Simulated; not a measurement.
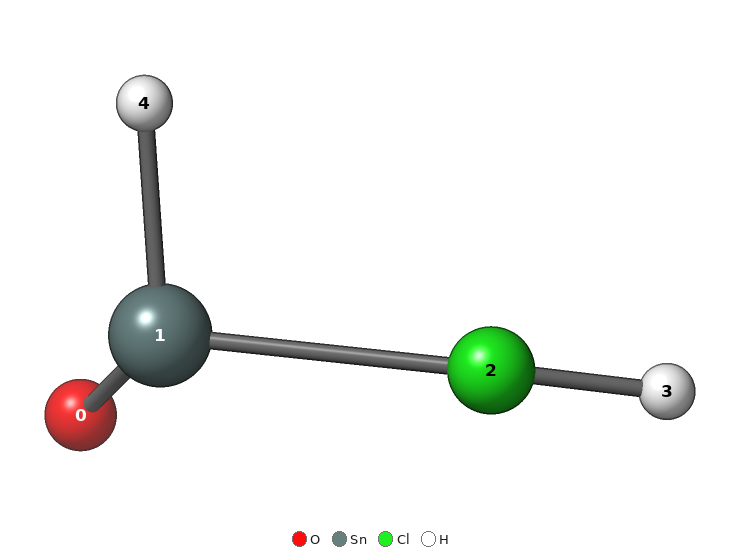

The structure as it stands in the input. Atoms are numbered from 0, in the order of the input.

Input:

```yaml
crystal:
  periodic: [false, false, false]
  atoms:
    - {symbol: O, position_ang: [-0.426040, -0.464951, 1.930303]}
    - {symbol: Sn, position_ang: [0.112545, -0.143874, 0.179155]}
    - {symbol: Cl, position_ang: [-1.401344, 1.341934, -1.070146]}
    - {symbol: H, position_ang: [-2.342620, 2.256636, -1.285138]}
    - {symbol: H, position_ang: [1.590405, 0.740330, -0.091115]}
basis:
  gaussian: {orbitals: def2-SVPD}
total_charge: -1
hamiltonian: {xc: pbe, dispersion: d4}
relax: {f_tol: 0.03, max_steps: 250}
```

Command:

```sh
dft run in.yaml --threads 2 --pin off --events-out ev --progress --plain --max-ram 4352MiB
```

What the program printed (its end):

```
942 factors; their error is unknown
mean field -20421.59863126 eV, -750.4799074420 hartree, gradient 1.4e-5 eV, S^2 0.000000; 2 other end points of the search recorded, 0 dependent functions left out
the calculation of the forces begins
reference -20421.59867836 eV, -750.4799091728 hartree; 25, 25 occupied and 73, 73 virtual orbitals, 942 factors
Total energy: -20421.69674985 eV, -750.4835132339 hartree
Atom 0 at     0.314470    -1.179913     2.205362 Å, force    -0.001912     0.009883    -0.011721 eV/Å
Atom 1 at     0.207695     0.068431     0.719852 Å, force     0.008419    -0.008403     0.011642 eV/Å
Atom 2 at    -2.118137     1.911102    -1.358312 Å, force    -0.001634     0.014974    -0.026157 eV/Å
Atom 3 at    -2.898327     2.611574    -2.177274 Å, force     0.007725    -0.016156     0.025078 eV/Å
Atom 4 at     2.027246     0.318881     0.273432 Å, force    -0.012598    -0.000298     0.001158 eV/Å
Dipole moment:    -0.651762     0.845495    -0.972661 e Å
```

Time and hardware: the run behind this (5 atoms in its input) took 23 s of wall time on 2 threads of Arm Neoverse V2. The host was shared, and the program was a development build.
